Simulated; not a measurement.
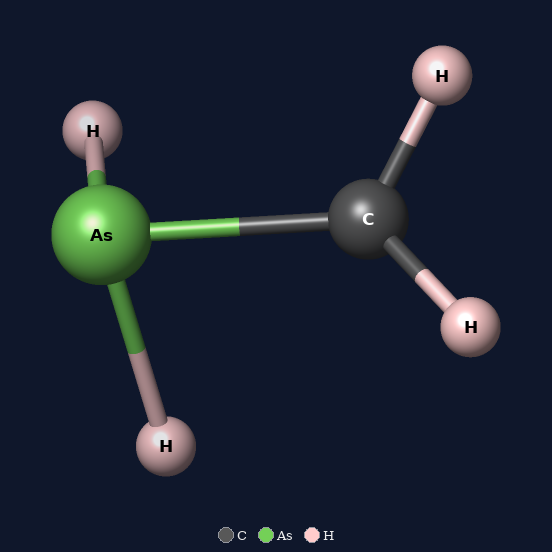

Charge 0, doublet. Geometry: atoms displaced at random (about 0.13 Å) from a stationary point of GFN2-xTB. Program: an electronic-structure code.

Tabulate dipole (D) at these levels: HSE06 (plane-wave form)-D4/def2-TZVPP; PBE-D4/def2-TZVPP; PBE0-D4/def2-TZVPP; UHF-CCSD(T) (frozen core)/def2-TZVPP; r2SCAN-D4/def2-TZVPP; ωB97M-V/def2-TZVPP.

| level | dipole (D) |
| --- | --- |
| HSE06 (plane-wave form)-D4/def2-TZVPP | 0.63 |
| PBE-D4/def2-TZVPP | 0.59 |
| PBE0-D4/def2-TZVPP | 0.63 |
| UHF-CCSD(T) (frozen core)/def2-TZVPP | 0.59 |
| r2SCAN-D4/def2-TZVPP | 0.61 |
| ωB97M-V/def2-TZVPP | 0.68 |

Time and hardware: 6 timed runs behind this (inputs of 6 atoms) needed 1.3 s to 2.7 min of wall time each (median 2.4 s), on 4 threads (processor not recorded). The program was a development build.
